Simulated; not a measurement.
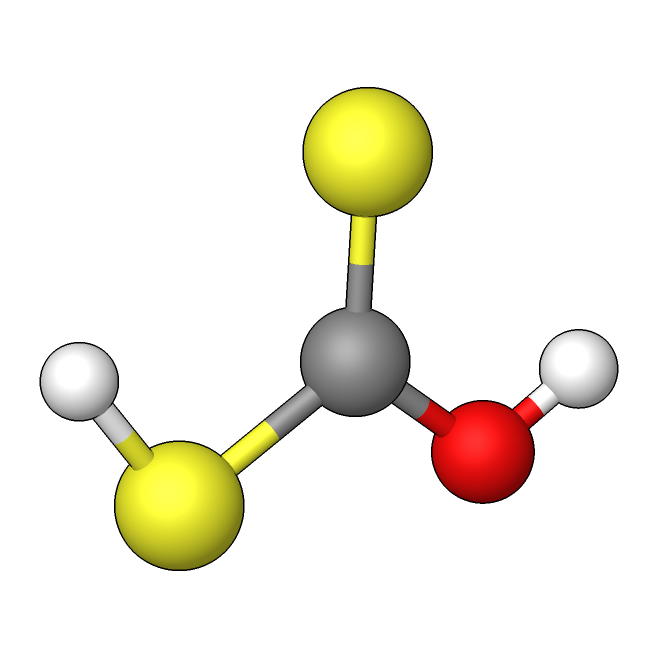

The picture shows a molecular structure as a ball-and-stick model. Colours: hydrogen white, oxygen red, carbon grey, sulfur yellow.

The geometry was computed by an optimisation with PBE0-D4/def2-TZVP.

**Count the atoms of each element.**

CH₂OS₂, 6 atoms: 1 carbon, 2 hydrogen, 1 oxygen and 2 sulfur.

**How many atoms are distinct by symmetry?**

6: 1 H, 1 O, 1 C, 1 S, 1 S, 1 H.

**Which point group does it belong to?**

Cs.

**Count the bonded pairs by element.**

2 C–S, 1 O–H, 1 C–O, 1 S–H. Sticks follow a distance rule.

The parts below concern this one geometry. Atoms keep their numbers from picture to picture.

### Geometry

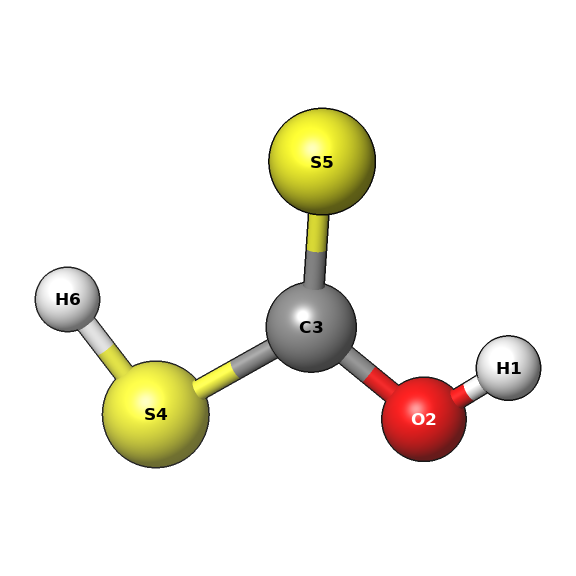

Numbered structure.

Give these bond angles: H1–O2–C3, O2–C3–S4, O2–C3–S5, S4–C3–S5, C3–S4–H6.

```
   angle  degrees
H1–O2–C3    106.7
O2–C3–S4    108.5
O2–C3–S5    124.2
S4–C3–S5    127.3
C3–S4–H6     94.2
```

### Thermal motion

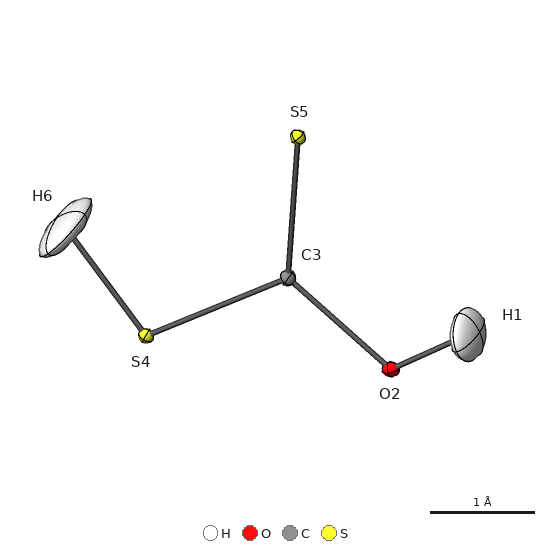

Displacement ellipsoids at the 50 % level, from the internal vibrations of the free molecule (harmonic, no overall translation or rotation; no half-axis is drawn under 0.075 Å). Vibrations computed with RKS PBE0-D4/def2-TZVP. Temperature: 600 K.

Give the displacement parameters, one line for each set of equivalent atoms.

```json
{"atom": "H1", "U_eq (Å²)": "0.0249", "rms amplitudes (Å)": "0.083, 0.153, 0.211"}
{"atom": "O2", "U_eq (Å²)": "0.0021", "rms amplitudes (Å)": "0.024, 0.048, 0.058"}
{"atom": "C3", "U_eq (Å²)": "0.0026", "rms amplitudes (Å)": "0.038, 0.051, 0.061"}
{"atom": "S4", "U_eq (Å²)": "0.00093", "rms amplitudes (Å)": "0.015, 0.029, 0.041"}
{"atom": "S5", "U_eq (Å²)": "0.00088", "rms amplitudes (Å)": "0.009, 0.026, 0.043"}
{"atom": "H6", "U_eq (Å²)": "0.0467", "rms amplitudes (Å)": "0.082, 0.175, 0.320"}
```

### Electronic properties

Level of theory: RKS PBE0-D4/def2-TZVPP.

Computed properties:

- HOMO energy (Kohn–Sham orbital): −7.00 eV
- LUMO energy (Kohn–Sham orbital): −1.62 eV
- HOMO–LUMO gap: 5.38 eV

### Dipole moment

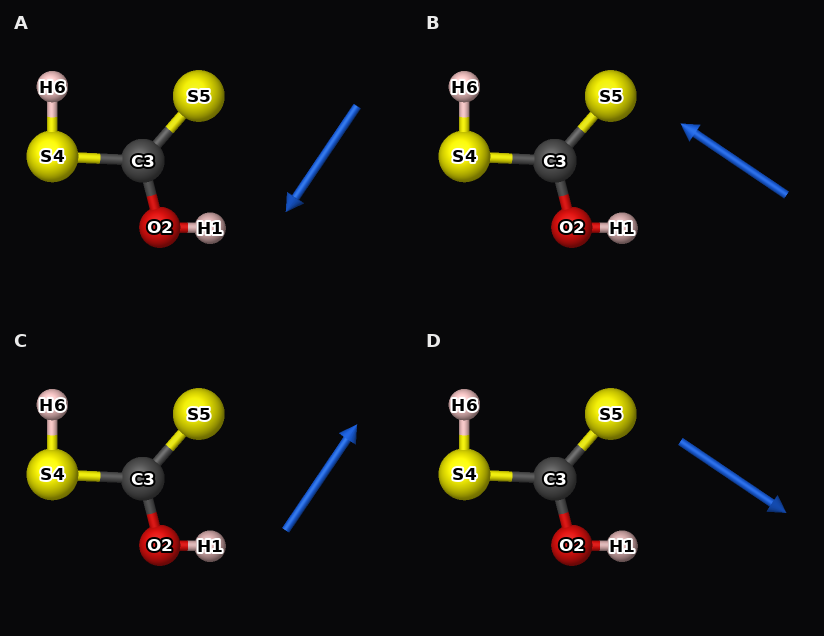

The same molecule four times, each with an arrow. Method: RKS PBE0-D4/def2-TZVP.

**Which arrow points along the dipole moment, from the negative to the positive end?**

A. The dipole moment is 0.81 D; it points from the side of S5 to the side of O2, S4 (the outermost atoms at the two ends).

Wall time of the runs with 6 atoms in the input: PBE0-D4/def2-TZVPP, 1.6 s; PBE0-D4/def2-TZVP relaxation, 13 s; PBE0-D4/def2-TZVP vibrational analysis, 41 s. They ran on 4 threads of Arm Neoverse V1. Launch command: `dft run in.yaml --threads 4 --pin off --events-out ev --progress --plain --max-ram 9574MiB`. Each time covers all that its run computed. The hosts were shared, and the program was a development build.
